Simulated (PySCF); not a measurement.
## Geometry relaxation, with input and output: Si5H9 (charge −1) (part 1 of 2)

System: Si5H9, charge −1.
Method: PBE0-D3(BJ)/def2-SVP geometry optimisation, gas phase (PySCF 2.14.0).

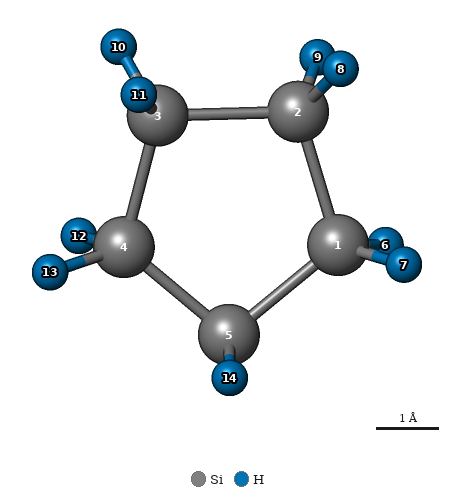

Fig. 1: The starting structure (ball-and-stick view, seen on its broad side; atoms are numbered from 1 in the order of the input).

**The input**
```
{"job": {"xc": "PBE0", "basis": "def2-SVP", "d3": "d3bj", "grid": 2, "kind": "geom", "shake": 0.01}, "charge": -1, "multiplicity": 1}
Si     1.799565     0.835029    -0.110566
Si     1.007635    -1.012416     1.031260
Si    -1.221990    -1.236310     0.424219
Si    -1.662579     0.741910    -0.691740
Si     0.124105     2.042758    -1.194730
H      2.409876     1.734754     0.909830
H      3.011424     0.434292    -0.843288
H      1.771977    -2.264737     0.836569
H      1.102796    -0.842358     2.519439
H     -2.041378    -1.566504     1.614941
H     -1.383780    -2.455698    -0.378683
H     -2.568559     1.496761     0.253610
H     -2.716868     0.428210    -1.752809
H      0.361300     1.649701    -2.603642
```

The first line tells a small driver script what to run in PySCF; the rest is the geometry in Å.

Machine: 1 CPU thread, shared host.

Run as:
```bash
OMP_NUM_THREADS=1 python <driver script> task.json out
```

**The program's output**
```
step   0  E = -1451.85653403  max force = 0.026807
step   1  E = -1451.86829893  max force = 0.007410
step   2  E = -1451.86933538  max force = 0.003645
step   3  E = -1451.87011393  max force = 0.002129
step   4  E = -1451.87051553  max force = 0.002542
step   5  E = -1451.87120897  max force = 0.004304
step   6  E = -1451.87172282  max force = 0.004171
step   7  E = -1451.87236118  max force = 0.002984
step   8  E = -1451.87290079  max force = 0.003362
step   9  E = -1451.87333644  max force = 0.002621
step  10  E = -1451.87353965  max force = 0.001793
step  11  E = -1451.87362150  max force = 0.000849
step  12  E = -1451.87365291  max force = 0.000593
step  13  E = -1451.87367284  max force = 0.000585
step  14  E = -1451.87369231  max force = 0.000533
step  15  E = -1451.87371491  max force = 0.000722
step  16  E = -1451.87375069  max force = 0.000832
step  17  E = -1451.87380983  max force = 0.001426
step  18  E = -1451.87389704  max force = 0.002177
step  19  E = -1451.87401132  max force = 0.002039
step  20  E = -1451.87413981  max force = 0.000802
step  21  E = -1451.87418039  max force = 0.000588
step  22  E = -1451.87419944  max force = 0.000634
step  23  E = -1451.87420566  max force = 0.000373
optimisation converged
```

**Trajectory as extended XYZ (Å, eV, eV/Å), 24 frames, from step=0 to step=23**
```
14
Properties=species:S:1:pos:R:3:forces:R:3 step=0 energy=-39507.02859
Si    1.7996    0.8350   -0.1106   -0.1651   0.5320  -0.0553
Si    1.0076   -1.0124    1.0313    0.0363  -0.1845   0.6472
Si   -1.2220   -1.2363    0.4242    0.0635  -0.1157   0.3041
Si   -1.6626    0.7419   -0.6917   -1.3785   0.0386  -0.1908
Si    0.1241    2.0428   -1.1947    0.4375   1.2457   0.1233
H     2.4099    1.7348    0.9098    0.1432   0.0807   0.4313
H     3.0114    0.4343   -0.8433    0.4981  -0.2947  -0.5252
H     1.7720   -2.2647    0.8366    0.2513  -0.4148  -0.2485
H     1.1028   -0.8424    2.5194   -0.0734   0.1053   0.1727
H    -2.0414   -1.5665    1.6149   -0.2781   0.0407   0.4371
H    -1.3838   -2.4557   -0.3787    0.0073  -0.5020  -0.5784
H    -2.5686    1.4968    0.2536    0.0077  -0.0624   0.2286
H    -2.7169    0.4282   -1.7528    0.3090  -0.0254  -0.0370
H     0.3613    1.6497   -2.6036    0.1413  -0.4435  -0.7091
14
Properties=species:S:1:pos:R:3:forces:R:3 step=1 energy=-39507.34873
Si    1.7852    0.9012   -0.0965    0.2250   0.0840   0.0815
Si    1.0291   -1.0063    1.0930    0.0446  -0.1996   0.1033
Si   -1.2215   -1.2380    0.4385   -0.0484  -0.2102   0.0249
Si   -1.7066    0.8016   -0.6670   -0.3343  -0.0684   0.1972
Si    0.1250    2.1303   -1.2676    0.2470   0.2675  -0.3810
H     2.4647    1.7178    0.9926   -0.0569  -0.0506  -0.0958
H     2.9663    0.4359   -0.9287   -0.0922   0.0226   0.0223
H     1.8036   -2.2768    0.8136   -0.0466   0.0927  -0.0222
H     1.1083   -0.8519    2.5962   -0.0197   0.0413  -0.0833
H    -2.0911   -1.5805    1.6296    0.0221   0.0462  -0.0695
H    -1.3448   -2.4368   -0.4735    0.0344   0.0625   0.0012
H    -2.6393    1.4799    0.3221    0.0872  -0.0008  -0.0277
H    -2.6460    0.4756   -1.8006   -0.0214  -0.0356  -0.0690
H     0.3599    1.4336   -2.6376   -0.0407  -0.0516   0.3181
14
Properties=species:S:1:pos:R:3:forces:R:3 step=2 energy=-39507.37694
Si    1.7907    0.9123   -0.0920    0.0462   0.0184   0.0745
Si    1.0278   -1.0036    1.0921    0.0019  -0.0679   0.0075
Si   -1.2227   -1.2418    0.4323    0.0105  -0.0755  -0.0078
Si   -1.7156    0.8096   -0.6560   -0.1616  -0.0505   0.0826
Si    0.1340    2.1384   -1.2775    0.0949   0.1875  -0.1744
H     2.4741    1.7306    0.9832   -0.0030  -0.0124  -0.0014
H     2.9582    0.4365   -0.9281   -0.0248   0.0089  -0.0209
H     1.8037   -2.2642    0.8027    0.0016   0.0110  -0.0158
H     1.1030   -0.8478    2.5904   -0.0121   0.0289  -0.0016
H    -2.0951   -1.5897    1.6139   -0.0105   0.0101  -0.0111
H    -1.3363   -2.4280   -0.4924    0.0211   0.0261  -0.0195
H    -2.6387    1.4949    0.3303    0.0277   0.0019   0.0111
H    -2.6517    0.4731   -1.7955    0.0144   0.0091  -0.0046
H     0.3612    1.3652   -2.5891   -0.0065  -0.0956   0.0815
14
Properties=species:S:1:pos:R:3:forces:R:3 step=3 energy=-39507.39812
Si    1.7922    0.9310   -0.0818   -0.0997  -0.0149   0.0564
Si    1.0255   -0.9975    1.0904   -0.0083   0.0398  -0.0504
Si   -1.2198   -1.2449    0.4158    0.0321   0.0584  -0.0135
Si   -1.7257    0.8273   -0.6347    0.0637   0.0063   0.0048
Si    0.1464    2.1411   -1.3126   -0.0483   0.0278   0.0082
H     2.4810    1.7528    0.9821    0.0276   0.0024   0.0496
H     2.9442    0.4403   -0.9250    0.0287   0.0133  -0.0350
H     1.8125   -2.2450    0.7883    0.0232  -0.0322   0.0102
H     1.0874   -0.8404    2.5875   -0.0032   0.0030   0.0278
H    -2.0990   -1.6104    1.5842   -0.0225  -0.0293   0.0145
H    -1.3190   -2.4064   -0.5377    0.0067  -0.0008  -0.0265
H    -2.6309    1.5216    0.3577   -0.0147  -0.0089   0.0331
H    -2.6607    0.4851   -1.7745   -0.0025   0.0447   0.0171
H     0.3584    1.2309   -2.5255    0.0173  -0.1095  -0.0964
14
Properties=species:S:1:pos:R:3:forces:R:3 step=4 energy=-39507.40905
Si    1.7879    0.9436   -0.0736   -0.1106  -0.0116   0.0242
Si    1.0246   -0.9927    1.0887   -0.0031   0.0589  -0.0582
Si   -1.2148   -1.2451    0.3991    0.0186   0.0894  -0.0021
Si   -1.7277    0.8422   -0.6172    0.1307   0.0366  -0.0399
Si    0.1542    2.1264   -1.3534   -0.0824  -0.0775   0.0448
H     2.4727    1.7697    0.9901    0.0183   0.0034   0.0443
H     2.9399    0.4510   -0.9162    0.0402   0.0202  -0.0198
H     1.8249   -2.2318    0.7866    0.0165  -0.0328   0.0224
H     1.0702   -0.8356    2.5865    0.0015  -0.0069   0.0267
H    -2.0980   -1.6313    1.5582   -0.0186  -0.0429   0.0088
H    -1.3067   -2.3859   -0.5793    0.0058  -0.0048  -0.0216
H    -2.6116    1.5408    0.3910   -0.0129  -0.0116   0.0331
H    -2.6763    0.5114   -1.7491   -0.0181   0.0495   0.0269
H     0.3534    1.1225   -2.4973    0.0141  -0.0698  -0.0895
14
Properties=species:S:1:pos:R:3:forces:R:3 step=5 energy=-39507.42792
Si    1.7714    0.9683   -0.0606   -0.0448   0.0026  -0.0634
Si    1.0224   -0.9822    1.0829    0.0041   0.0571  -0.0438
Si   -1.2018   -1.2450    0.3545   -0.0208   0.0937   0.0328
Si   -1.7207    0.8760   -0.5783    0.1535   0.0724  -0.1301
Si    0.1697    2.0601   -1.4628   -0.0983  -0.2213   0.1155
H     2.4260    1.8144    1.0091   -0.0190   0.0073   0.0151
H     2.9439    0.4886   -0.8853    0.0475   0.0238   0.0264
H     1.8567   -2.2044    0.7987   -0.0087  -0.0195   0.0306
H     1.0228   -0.8237    2.5824    0.0096  -0.0151   0.0110
H    -2.0920   -1.6869    1.4901   -0.0056  -0.0526  -0.0135
H    -1.2808   -2.3358   -0.6804    0.0148  -0.0009  -0.0094
H    -2.5354    1.5854    0.4804    0.0149  -0.0060   0.0263
H    -2.7253    0.5946   -1.6738   -0.0531   0.0290   0.0415
H     0.3357    0.8761   -2.4427    0.0060   0.0296  -0.0392
14
Properties=species:S:1:pos:R:3:forces:R:3 step=6 energy=-39507.44190
Si    1.7563    0.9823   -0.0581    0.0489   0.0003  -0.1187
Si    1.0199   -0.9747    1.0766   -0.0005   0.0323  -0.0106
Si   -1.1928   -1.2450    0.3167   -0.0438   0.0570   0.0609
Si   -1.7070    0.8994   -0.5524    0.0706   0.0551  -0.1669
Si    0.1784    1.9801   -1.5510   -0.0626  -0.2145   0.1346
H     2.3636    1.8566    1.0189   -0.0531   0.0109  -0.0103
H     2.9645    0.5282   -0.8488    0.0332   0.0165   0.0575
H     1.8784   -2.1875    0.8208   -0.0275  -0.0057   0.0189
H     0.9815   -0.8127    2.5765    0.0139  -0.0116  -0.0037
H    -2.0865   -1.7363    1.4309    0.0047  -0.0446  -0.0273
H    -1.2617   -2.2963   -0.7592    0.0270   0.0080  -0.0036
H    -2.4444    1.6207    0.5550    0.0504   0.0060   0.0162
H    -2.7769    0.6740   -1.5979   -0.0626  -0.0005   0.0497
H     0.3196    0.6967   -2.4138    0.0016   0.0908   0.0035
14
Properties=species:S:1:pos:R:3:forces:R:3 step=7 energy=-39507.45927
Si    1.7400    0.9909   -0.0660    0.1535  -0.0183  -0.1276
Si    1.0150   -0.9668    1.0685   -0.0128  -0.0112   0.0482
Si   -1.1861   -1.2460    0.2754   -0.0568  -0.0151   0.0795
Si   -1.6862    0.9194   -0.5319   -0.1038  -0.0084  -0.1121
Si    0.1826    1.8680   -1.6420    0.0387  -0.0800   0.0431
H     2.2612    1.9120    1.0183   -0.0856   0.0113  -0.0321
H     3.0075    0.5844   -0.7911   -0.0074  -0.0001   0.0694
H     1.8924   -2.1754    0.8562   -0.0405   0.0085  -0.0111
H     0.9341   -0.7973    2.5673    0.0171  -0.0002  -0.0192
H    -2.0804   -1.7999    1.3615    0.0128  -0.0216  -0.0333
H    -1.2375   -2.2542   -0.8423    0.0392   0.0185  -0.0007
H    -2.3024    1.6593    0.6365    0.0904   0.0220   0.0020
H    -2.8493    0.7739   -1.4885   -0.0455  -0.0352   0.0427
H     0.3019    0.5170   -2.4075    0.0007   0.1297   0.0513
14
Properties=species:S:1:pos:R:3:forces:R:3 step=8 energy=-39507.47396
Si    1.7379    0.9856   -0.0794    0.1377  -0.0253  -0.0549
Si    1.0094   -0.9648    1.0649   -0.0166  -0.0359   0.0833
Si   -1.1881   -1.2490    0.2631   -0.0436  -0.0553   0.0559
Si   -1.6784    0.9202   -0.5346   -0.1729  -0.0559   0.0207
Si    0.1830    1.8178   -1.6713    0.1030   0.0523  -0.1047
H     2.1851    1.9375    1.0101   -0.0756   0.0104  -0.0251
H     3.0471    0.6158   -0.7472   -0.0352  -0.0104   0.0405
H     1.8833   -2.1797    0.8769   -0.0339   0.0094  -0.0325
H     0.9154   -0.7880    2.5626    0.0198   0.0105  -0.0218
H    -2.0779   -1.8370    1.3354    0.0063  -0.0001  -0.0288
H    -1.2215   -2.2418   -0.8691    0.0387   0.0158  -0.0029
H    -2.2044    1.6732    0.6688    0.0855   0.0305  -0.0039
H    -2.9005    0.8196   -1.4206   -0.0110  -0.0386   0.0151
H     0.3023    0.4759   -2.4455   -0.0022   0.0926   0.0590
14
Properties=species:S:1:pos:R:3:forces:R:3 step=9 energy=-39507.48581
Si    1.7301    0.9807   -0.0966    0.0405  -0.0301   0.0188
Si    0.9985   -0.9626    1.0643   -0.0104  -0.0219   0.0774
Si   -1.1912   -1.2568    0.2495   -0.0138  -0.0407   0.0149
Si   -1.6667    0.9218   -0.5316   -0.1309  -0.0731   0.0921
Si    0.1879    1.7668   -1.7185    0.0869   0.1236  -0.1348
H     2.0820    1.9686    0.9928   -0.0346   0.0127   0.0007
H     3.0786    0.6485   -0.6959   -0.0143  -0.0199   0.0060
H     1.8673   -2.1826    0.8945   -0.0112   0.0010  -0.0407
H     0.8943   -0.7740    2.5593    0.0233   0.0132  -0.0103
H    -2.0788   -1.8854    1.2990   -0.0120   0.0147  -0.0147
H    -1.1939   -2.2257   -0.9035    0.0270   0.0094  -0.0038
H    -2.0695    1.6940    0.7056    0.0456   0.0261  -0.0029
H    -2.9492    0.8691   -1.3311    0.0021  -0.0221  -0.0068
H     0.3033    0.4230   -2.4735    0.0018   0.0070   0.0038
14
Properties=species:S:1:pos:R:3:forces:R:3 step=10 energy=-39507.49134
Si    1.7218    0.9769   -0.1046   -0.0335  -0.0225   0.0343
Si    0.9911   -0.9625    1.0680   -0.0055  -0.0041   0.0456
Si   -1.1937   -1.2629    0.2454    0.0111  -0.0039  -0.0058
Si   -1.6605    0.9212   -0.5272   -0.0411  -0.0549   0.0623
Si    0.1923    1.7475   -1.7496    0.0303   0.0922  -0.0721
H     2.0171    1.9833    0.9836   -0.0022   0.0090   0.0101
H     3.0889    0.6597   -0.6644    0.0084  -0.0130  -0.0046
H     1.8558   -2.1843    0.8950    0.0026  -0.0019  -0.0312
H     0.8922   -0.7669    2.5616    0.0211   0.0046   0.0008
H    -2.0859   -1.9106    1.2779   -0.0221   0.0147  -0.0052
H    -1.1726   -2.2163   -0.9198    0.0139   0.0012  -0.0023
H    -1.9879    1.7067    0.7232    0.0092   0.0146  -0.0010
H    -2.9726    0.8901   -1.2785    0.0060  -0.0017  -0.0064
H     0.3066    0.4035   -2.4964    0.0020  -0.0343  -0.0246
14
Properties=species:S:1:pos:R:3:forces:R:3 step=11 energy=-39507.49357
Si    1.7127    0.9753   -0.1052   -0.0437  -0.0094   0.0115
Si    0.9883   -0.9637    1.0729   -0.0055   0.0050   0.0194
Si   -1.1942   -1.2651    0.2451    0.0164   0.0158  -0.0037
Si   -1.6567    0.9208   -0.5230    0.0141  -0.0235   0.0059
Si    0.1944    1.7407   -1.7687   -0.0059   0.0271  -0.0066
H     1.9849    1.9896    0.9821    0.0084   0.0040   0.0068
H     3.0876    0.6612   -0.6476    0.0142  -0.0026   0.0000
H     1.8524   -2.1838    0.8863    0.0050  -0.0001  -0.0186
H     0.9008   -0.7676    2.5666    0.0152  -0.0062   0.0044
H    -2.0960   -1.9180    1.2655   -0.0187   0.0093  -0.0025
H    -1.1587   -2.2097   -0.9266    0.0051  -0.0038   0.0005
H    -1.9504    1.7153    0.7301   -0.0068   0.0042   0.0012
H    -2.9801    0.8983   -1.2545    0.0016   0.0059   0.0003
H     0.3079    0.3920   -2.5087    0.0007  -0.0256  -0.0186
14
Properties=species:S:1:pos:R:3:forces:R:3 step=12 energy=-39507.49442
Si    1.7072    0.9745   -0.1028   -0.0236   0.0015  -0.0062
Si    0.9887   -0.9654    1.0765   -0.0065   0.0063   0.0075
Si   -1.1944   -1.2639    0.2487    0.0099   0.0148   0.0012
Si   -1.6562    0.9197   -0.5231    0.0305   0.0019  -0.0202
Si    0.1946    1.7420   -1.7736   -0.0149  -0.0153   0.0169
H     1.9763    1.9900    0.9849    0.0059   0.0002   0.0009
H     3.0844    0.6590   -0.6406    0.0077   0.0045   0.0044
H     1.8522   -2.1836    0.8736    0.0015   0.0019  -0.0104
H     0.9149   -0.7746    2.5715    0.0095  -0.0120   0.0034
H    -2.1055   -1.9131    1.2634   -0.0093   0.0043  -0.0022
H    -1.1527   -2.2079   -0.9233    0.0003  -0.0060   0.0027
H    -1.9455    1.7192    0.7280   -0.0091  -0.0015   0.0012
H    -2.9808    0.8968   -1.2525   -0.0011   0.0049   0.0035
H     0.3095    0.3929   -2.5163   -0.0009  -0.0056  -0.0027
```

The PBE0-D3(BJ)/def2-SVP geometry optimisation behind this (14 atoms in its input) took 5.9 min of wall time on one thread of Arm Neoverse V1, with a peak memory of 0.71 GiB. The machine was shared with other jobs, which can slow a run.
